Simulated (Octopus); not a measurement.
# BH2SCl (SMILES SBCl), step by step

Wanted: a series of 9 runs (PBE, UPBE, PZ81 LDA) of BClH2S. The setting varied is the grid spacing. 

Program for the calculation: Octopus 16.4.

9 further runs of the same task are left out: 9 set aside as unsound or not needed.

**1. The structure to begin with**

The species is BH2SCl (5 atoms), meant as a singlet with charge 0. SMILES: `SBCl`. The coordinates come from a PBE0-D4/def2-TZVP relaxation. This is one conformer, not always the lowest.

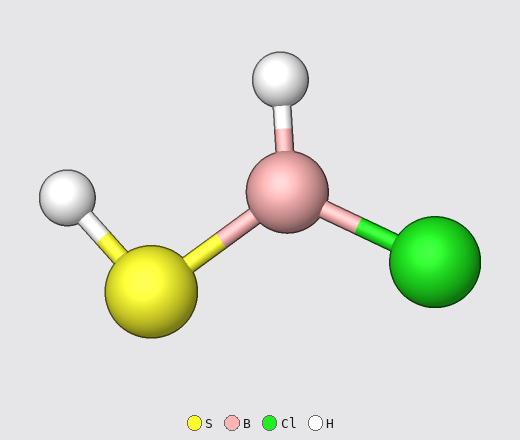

Viewed from a chosen angle; sulfur yellow, boron pink, chlorine green, hydrogen white.

**2. Energy and forces at PBE (scalar, in the pseudopotentials, hscv_pbe potentials, box margin 5 angstrom, extra states 0, grid spacing 0.195 angstrom, mix field default) (run 1)**

Command:

```console
OMP_NUM_THREADS=1 octopus > gs.log
```

Log:

```text
Version                : 16.4
************************** Calculation Mode **************************
Input: [CalculationMode = gs]
Input: [SpinComponents = unpolarized]
******************************* Space ********************************
Octopus will run in 3 dimension(s).
Octopus will treat the system as periodic in 0 dimension(s).
Input: [AllElectronType = no]
Input: [PseudopotentialSet = hscv_pbe]
Reading Coordinates from Coordinates block
****************************** Species *******************************
** Warning:
**   Eigenstate for l =  1 is not normalized
**   (abs(1 - norm) =     0.000015)
** Warning:
**   Eigenstate for l =  2 is not normalized
**   (abs(1 - norm) =     0.028559)
  Species 'S'
    type             : pseudopotential
    file format      : QSO
    valence charge   : 6.0
    atomic number    :  16
    form on file     : semilocal
    orbital origin   : from file
    lmax             : 2
    llocal           : 2
    projectors per l : 1
    total projectors : 2
    application form : kleinman-bylander
    orbitals         :  2
    bound orbitals   :  2
  Species 'B'
    type             : pseudopotential
    file format      : QSO
    valence charge   : 3.0
    atomic number    :   5
    form on file     : semilocal
    orbital origin   : from file
    lmax             : 1
    llocal           : 1
    projectors per l : 1
    total projectors : 1
    application form : kleinman-bylander
    orbitals         :  4
    bound orbitals   :  4
** Warning:
**   Eigenstate for l =  2 is not normalized
**   (abs(1 - norm) =     0.036621)
  Species 'Cl'
    type             : pseudopotential
    file format      : QSO
    valence charge   : 7.0
    atomic number    :  17
    form on file     : semilocal
    orbital origin   : from file
    lmax             : 2
    llocal           : 2
    projectors per l : 1
    total projectors : 2
    application form : kleinman-bylander
    orbitals         :  2
    bound orbitals   :  2
  Species 'H'
    type             : pseudopotential
    file format      : QSO
    valence charge   : 1.0
    atomic number    :   1
    form on file     : semilocal
    orbital origin   : from file
    lmax             : 0
    llocal           : 0
    projectors per l : 1
    total projectors : 0
    application form : local
    orbitals         :  1
    bound orbitals   :  1
***************************** Symmetries *****************************
Symmetry elements :
Symmetry group    : C1
Input: [CurvMethod = curv_affine]
Input: [DerivativesStencil = stencil_star]
Input: [SmearingFunction = semiconducting]
Input: [SymmetrizeDensity = no]
******************************* States *******************************
Total electronic charge  =       18.000
Number of states         =        9
States block-size        =        4
************************** Parallelization ***************************
Info: Octopus will run in *serial*
******************************** Grid ********************************
Simulation Box:
  Type = minimum
  Radius  [A] =   5.000
Main mesh:
  Spacing [A] = ( 0.195, 0.195, 0.195)    volume/point [A^3] =      0.00741
  # inner mesh =     126289
  # total mesh =     173812
  Grid Cutoff [eV] =   988.902370    Grid Cutoff [Ry] =    72.682990
Input: [StatesPack = yes]
Input: [StatesOrthogonalization = cholesky_serial]
Info: the XCFunctional has been selected to match the pseudopotentials
      used in the calculation.
**************************** Theory Level ****************************
Input: [TheoryLevel = kohn_sham]
Exchange-correlation:
  Exchange
    Perdew, Burke & Ernzerhof (GGA)
  Correlation
    Perdew, Burke & Ernzerhof (GGA)
****************************** Hartree *******************************
Input: [DressedOrbitals = no]
The chosen Poisson solver is 'interpolating scaling functions'
Input: [FilterPotentials = filter_TS]
Info: Pseudopotential for S
  Radii for localized parts:
    local part     =  1.5 A
    non-local part =  1.2 A
    orbitals       =  4.6 A
Info: Pseudopotential for B
  Radii for localized parts:
    local part     =  1.2 A
    non-local part =  1.0 A
    orbitals       =  5.7 A
Info: Pseudopotential for Cl
  Radii for localized parts:
    local part     =  1.5 A
    non-local part =  1.2 A
    orbitals       =  4.2 A
Info: Pseudopotential for H
  Radii for localized parts:
    local part     =  1.1 A
    non-local part =  0.0 A
    orbitals       =  4.6 A
Input: [RelativisticCorrection = non_relativistic]
Input: [DFTULevel = dft_u_none]
Input: [MagneticConstrain = 0]
****************** Approximate memory requirements *******************
Mesh
  global  :       1.3 MiB
  local   :       5.3 MiB
  total   :       6.6 MiB
States
  real    :      11.9 MiB (par_kpoints + par_states + par_domains)
  complex :      23.9 MiB (par_kpoints + par_states + par_domains)
Info: Generating external potential
      done.
Input: [InteractionTiming = timing_exact]
Info: Octopus initialization completed.
Info: Starting calculation mode.
Info: Allocating ground state wave-functions
      Block       1 contains       4 states:       1 -       4
      Block       2 contains       4 states:       5 -       8
      Block       3 contains       1 states:       9 -       9
Info: Ground-state allocation done.
**************************** Eigensolver *****************************
Input: [Eigensolver = cg]
Input: [Preconditioner = pre_filter]
Input: [PreconditionerFilterFactor = 0.5000]
Input: [SubspaceDiagonalization = standard]
Input: [MixField = potential] (what to mix during SCF cycles)
Input: [MixingScheme = broyden]
Info: Mixing uses    4 steps and restarts after   20 steps.
Input: [LCAOStart = lcao_states]
Input: [LCAOScaleFactor = 1.000]
Input: [LCAOMaximumOrbitalRadius = 10.58 A]
Info: Double-precision storage for     1 extra orbitals will be allocated.
Info: Unnormalized total charge =      8.999631
Info: Renormalized total charge =     18.000000
Info: Setting up Hamiltonian.
Info: Performing initial LCAO calculation with     10 orbitals.
Info: Getting Hamiltonian matrix elements.
Eigenvalues [eV]
 #st  Spin   Eigenvalue      Occupation
   1   --   -38.063863       2.000000
   2   --   -18.226310       2.000000
   3   --    -2.687107       2.000000
   4   --    -1.571097       2.000000
   5   --     1.761483       2.000000
   6   --     5.307187       2.000000
   7   --     5.992804       2.000000
   8   --     6.872492       2.000000
   9   --    10.058016       2.000000
Info: Ground-state restart information will be written to 'restart/gs'.
Info: SCF using real wavefunctions.
Info: Starting SCF iteration.
*********************** SCF CYCLE ITER #    1 ************************
 etot  = -9.96243073E+02 abs_ev   =  2.57E+02 rel_ev   =  8.08E-01
 ediff =        3.66E+01 abs_dens =  1.66E+01 rel_dens =  9.21E-01
Converged eigenvectors: 0
#  State  Eigenvalue [eV]  Occupation    Error
      1      -39.100847    2.000000   ( 6.5E-02)
      2      -25.272033    2.000000   ( 1.3E-01)
      3      -24.342396    2.000000   ( 3.9E-01)
      4      -23.888396    2.000000   ( 2.8E-01)
      5      -19.301884    2.000000   ( 1.1E-01)
      6       -8.797166    2.000000   ( 1.8E-01)
      7       -7.591355    2.000000   ( 2.6E-01)
      8       -5.972262    2.000000   ( 1.7E-01)
      9       -4.922902    2.000000   ( 1.5E-01)
                                                                     ^
*********************** SCF CYCLE ITER #    2 ************************
 etot  = -8.58938410E+02 abs_ev   =  6.72E+01 rel_ev   =  2.67E-01
 ediff =        5.05E+00 abs_dens =  8.34E+00 rel_dens =  4.64E-01
Converged eigenvectors: 0
#  State  Eigenvalue [eV]  Occupation    Error
      1      -24.458948    2.000000   ( 1.1E-01)
      2      -23.437885    2.000000   ( 1.5E-01)
      3      -14.780548    2.000000   ( 1.1E-01)
      4      -13.342979    2.000000   ( 7.1E-02)
      5      -12.365506    2.000000   ( 1.3E-01)
      6      -12.059683    2.000000   ( 1.0E-01)
      7      -11.337085    2.000000   ( 1.0E-01)
      8      -10.173024    2.000000   ( 5.3E-01)
      9       -3.649596    2.000000   ( 1.2E-01)
                                                                     ^
[eigenvalue tables of the cycles between left out]
*********************** SCF CYCLE ITER #    3 ************************
 etot  = -8.38786730E+02 abs_ev   =  1.52E+01 rel_ev   =  6.43E-02
 ediff =        7.41E-01 abs_dens =  4.12E+00 rel_dens =  2.29E-01
*********************** SCF CYCLE ITER #    4 ************************
 etot  = -8.17652701E+02 abs_ev   =  1.19E+01 rel_ev   =  5.30E-02
 ediff =        7.77E-01 abs_dens =  5.15E-01 rel_dens =  2.86E-02
*********************** SCF CYCLE ITER #    5 ************************
 etot  = -7.94177743E+02 abs_ev   =  1.28E+01 rel_ev   =  6.04E-02
 ediff =        8.63E-01 abs_dens =  4.70E-01 rel_dens =  2.61E-02
*********************** SCF CYCLE ITER #    6 ************************
 etot  = -7.97003278E+02 abs_ev   =  1.19E+00 rel_ev   =  5.61E-03
 ediff =        1.04E-01 abs_dens =  1.25E-01 rel_dens =  6.96E-03
*********************** SCF CYCLE ITER #    7 ************************
 etot  = -7.97366527E+02 abs_ev   =  1.77E-02 rel_ev   =  8.31E-05
 ediff =        1.33E-02 abs_dens =  4.13E-02 rel_dens =  2.29E-03
*********************** SCF CYCLE ITER #    8 ************************
 etot  = -7.97070644E+02 abs_ev   =  2.55E-01 rel_ev   =  1.20E-03
 ediff =        1.09E-02 abs_dens =  2.06E-02 rel_dens =  1.14E-03
*********************** SCF CYCLE ITER #    9 ************************
 etot  = -7.97180217E+02 abs_ev   =  3.07E-02 rel_ev   =  1.45E-04
 ediff =        4.03E-03 abs_dens =  1.03E-02 rel_dens =  5.70E-04
*********************** SCF CYCLE ITER #   10 ************************
 etot  = -7.97158373E+02 abs_ev   =  1.70E-02 rel_ev   =  8.02E-05
 ediff =        8.03E-04 abs_dens =  3.96E-03 rel_dens =  2.20E-04
*********************** SCF CYCLE ITER #   11 ************************
 etot  = -7.97130921E+02 abs_ev   =  1.01E-02 rel_ev   =  4.75E-05
 ediff =        1.01E-03 abs_dens =  1.74E-03 rel_dens =  9.68E-05
*********************** SCF CYCLE ITER #   12 ************************
 etot  = -7.97124499E+02 abs_ev   =  2.57E-04 rel_ev   =  1.21E-06
 ediff =        2.36E-04 abs_dens =  4.00E-04 rel_dens =  2.22E-05
*********************** SCF CYCLE ITER #   13 ************************
 etot  = -7.97129682E+02 abs_ev   =  4.84E-03 rel_ev   =  2.28E-05
 ediff =        1.90E-04 abs_dens =  2.27E-04 rel_dens =  1.26E-05
*********************** SCF CYCLE ITER #   14 ************************
 etot  = -7.97134693E+02 abs_ev   =  2.43E-03 rel_ev   =  1.15E-05
 ediff =        1.84E-04 abs_dens =  1.34E-04 rel_dens =  7.42E-06
*********************** SCF CYCLE ITER #   15 ************************
 etot  = -7.97136795E+02 abs_ev   =  1.55E-03 rel_ev   =  7.30E-06
 ediff =        7.72E-05 abs_dens =  8.21E-05 rel_dens =  4.56E-06
*********************** SCF CYCLE ITER #   16 ************************
 etot  = -7.97136599E+02 abs_ev   =  2.43E-04 rel_ev   =  1.14E-06
 ediff =        7.17E-06 abs_dens =  2.06E-05 rel_dens =  1.14E-06
*********************** SCF CYCLE ITER #   17 ************************
 etot  = -7.97136413E+02 abs_ev   =  1.73E-04 rel_ev   =  8.15E-07
 ediff =        6.83E-06 abs_dens =  1.26E-05 rel_dens =  6.98E-07
Converged eigenvectors: 0
#  State  Eigenvalue [eV]  Occupation    Error
      1      -21.263304    2.000000   ( 2.5E-07)
      2      -18.993299    2.000000   ( 8.0E-07)
      3      -12.606291    2.000000   ( 2.4E-07)
      4      -11.132049    2.000000   ( 1.6E-07)
      5       -9.892875    2.000000   ( 4.7E-07)
      6       -8.884108    2.000000   ( 3.9E-07)
      7       -8.817497    2.000000   ( 4.2E-07)
      8       -7.411940    2.000000   ( 8.5E-07)
      9       -7.164769    2.000000   ( 8.2E-07)
                                                                     ^
*********************** SCF CYCLE ITER #   18 ************************
 etot  = -7.97136284E+02 abs_ev   =  4.22E-05 rel_ev   =  1.99E-07
 ediff =        4.76E-06 abs_dens =  6.75E-06 rel_dens =  3.75E-07
Converged eigenvectors: 0
#  State  Eigenvalue [eV]  Occupation    Error
      1      -21.263307    2.000000   ( 1.8E-07)
      2      -18.993289    2.000000   ( 6.6E-07)
      3      -12.606286    2.000000   ( 2.1E-07)
      4      -11.132041    2.000000   ( 1.4E-07)
      5       -9.892870    2.000000   ( 3.4E-07)
      6       -8.884114    2.000000   ( 2.1E-07)
      7       -8.817493    2.000000   ( 3.2E-07)
      8       -7.411943    2.000000   ( 6.9E-07)
      9       -7.164768    2.000000   ( 6.8E-07)
                                                                     ^
Info: SCF converged in   18 iterations
** Warning:
**   Some of the states are not fully converged!
Info: Number of matrix-vector products:       2572
Octopus emitted 4 warnings.
```

Run time: 27 s. Hardware: 1 thread of Intel Xeon Platinum 8259CL at 2.50GHz (Skylake/Cascade Lake), shared host; peak memory 0.13 GiB.

(Continued in part 2 of 4.)
